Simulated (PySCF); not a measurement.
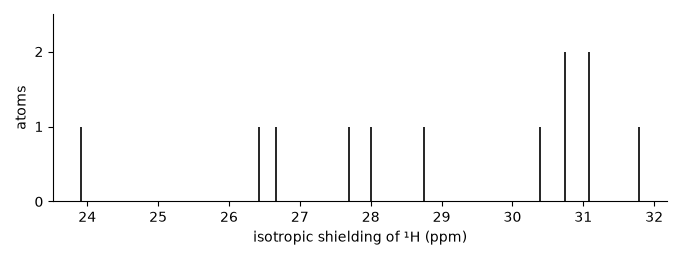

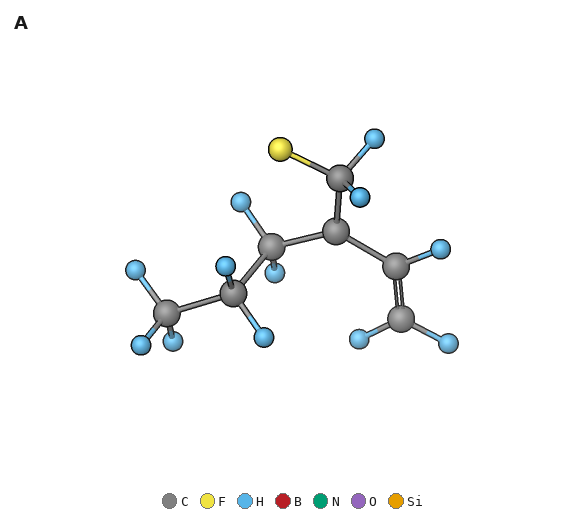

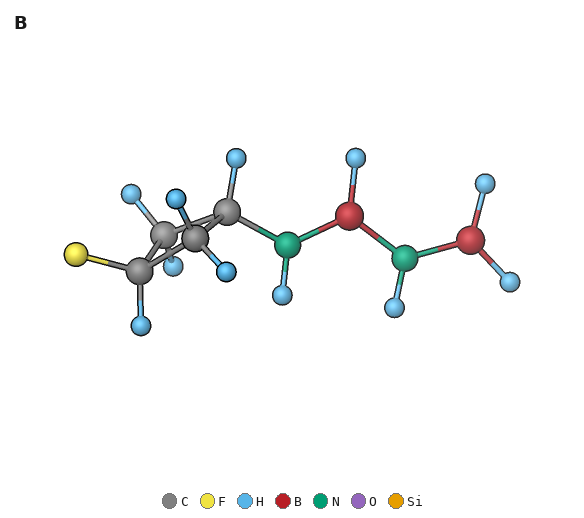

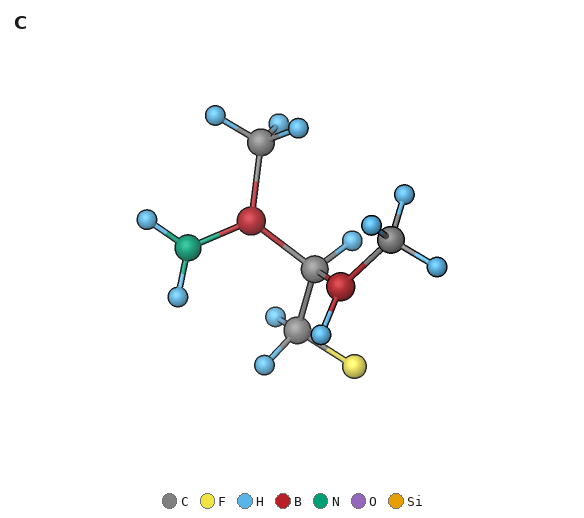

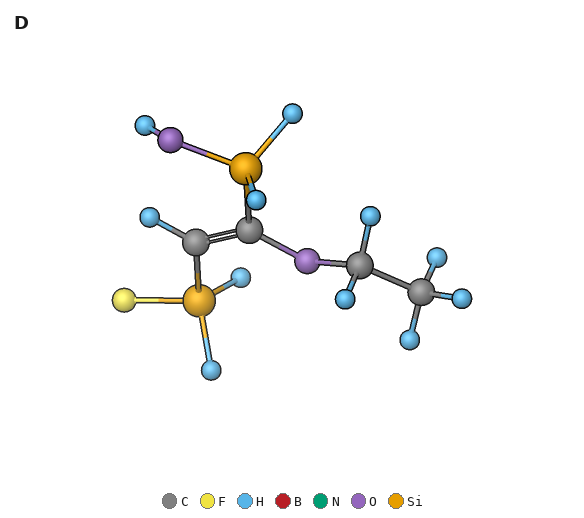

The sticks are computed shieldings of one of the molecules, for one fixed geometry (GFN2-xTB) with near-equal lines merged to their mean. Low shielding means a high chemical shift. Method: GIAO PBE0/pcSseg-1 NMR shielding, non-relativistic, gas phase (PySCF 2.14.0).

**Match the spectrum to a structure.**

C, `CB[C@@H](CF)B(C)N`. Its 12 H atoms give lines at 23.91, 26.42, 26.66, 27.70, 28.00, 28.75, 30.39, 30.75 (2 atoms), 31.08 (2 atoms), 31.78 ppm.

The geometry is semi-empirical. Around B, Si such bond lengths and angles can be off by a tenth of an ångström or more and by several degrees, and values that hang on the shape move with them.

Run times: 4 timed runs behind this (PBE0/pcSseg-1 NMR shielding; inputs of 20 atoms) needed 30 to 45 s of wall time each, on one thread of various Arm Neoverse and Intel Xeon processors. The hosts were shared with other jobs.
